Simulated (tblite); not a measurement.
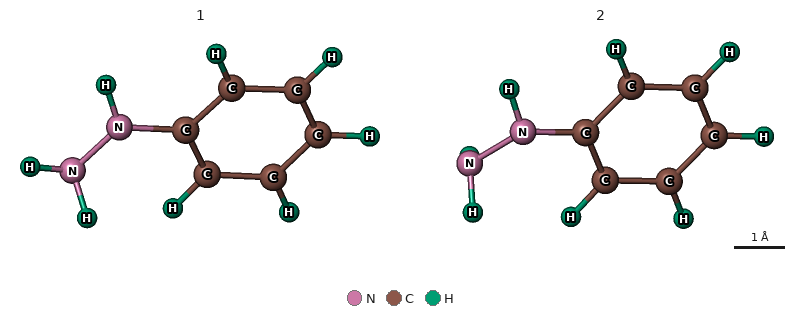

Two geometries of C₆H₈N₂, drawn at one scale. One is the start of a relaxation, the other its converged end. The picture is a ball-and-stick view, seen from a free direction.

These are results of GFN2-xTB geometry optimisation, gas phase (tblite 0.8.0), not measurements. 

### Which one is relaxed?

Structure 2 is the relaxed one. The energy falls by 8.60 kcal/mol in 137 geometry steps. An H atom moves most after the best rigid fit: 1.66 Å. By element the largest moves are H 1.66 Å, N 0.29 Å, C 0.26 Å. Some distances before and after: C–N 1.424 → 1.382 Å, C–C 1.401 → 1.382 Å, C–H 1.096 → 1.079 Å, N–N 1.393 → 1.406 Å. Among the angles between lasting bonds that change: N–N–H 120.8° → 111.8°, H–N–H 103.8° → 108.2°. Among other motions, torsion angles change about N–N by about 105°.

Timing: the GFN2-xTB geometry optimisation behind this (16 atoms in its input) took 0.78 s of wall time on one thread of Arm Neoverse V1, with a peak memory of 0.18 GiB. The host was shared, so the time is rough.
